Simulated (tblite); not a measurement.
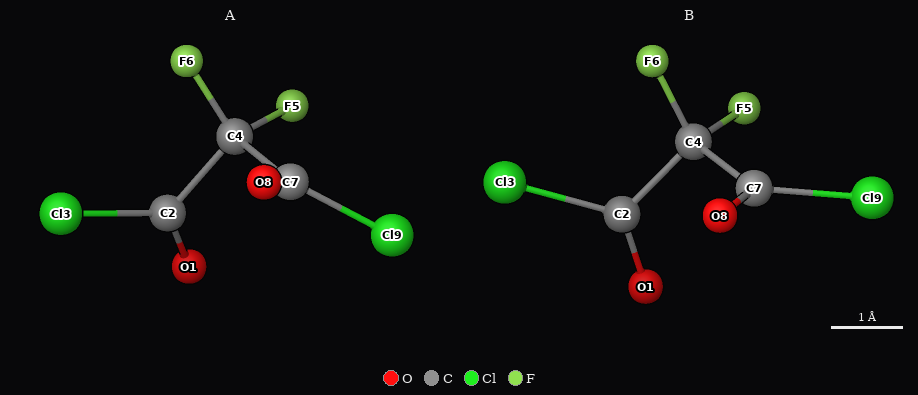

Two geometries of C$_{3}$O$_{2}$Cl$_{2}$F$_{2}$, drawn at one scale. One is the start of a relaxation, the other its converged end. Style: ball-and-stick. Shown at a tilt.

The calculation used GFN2-xTB geometry optimisation, gas phase in tblite 0.8.0. 

Q: Which one is relaxed?

A: Structure A is the relaxed one. The energy falls by 28.0 kJ/mol in 48 geometry steps. The largest moves after the best rigid fit, 0.62 Å, are those of Cl3 and Cl9. By element the largest moves are Cl 0.62 Å, O 0.49 Å, C 0.14 Å, F 0.13 Å. Some distances before and after: C7–O8 1.232 → 1.182 Å, C4–F6 1.384 → 1.346 Å, C2–C4 1.517 → 1.551 Å, C2–Cl3 1.756 → 1.724 Å. Among the angles between lasting bonds that change: F5–C4–F6 102.9° → 106.9°, C4–C7–O8 121.2° → 123.7°, Cl3–C2–C4 113.8° → 111.7°. Groups turn about C2–C4 by about 25°, C4–C7 by about 25°.

Cost: the GFN2-xTB geometry optimisation behind this (9 atoms in its input) took 0.19 s on one thread of AMD EPYC 9R45, with a peak memory of 0.18 GiB. The host was shared, so the time is rough.
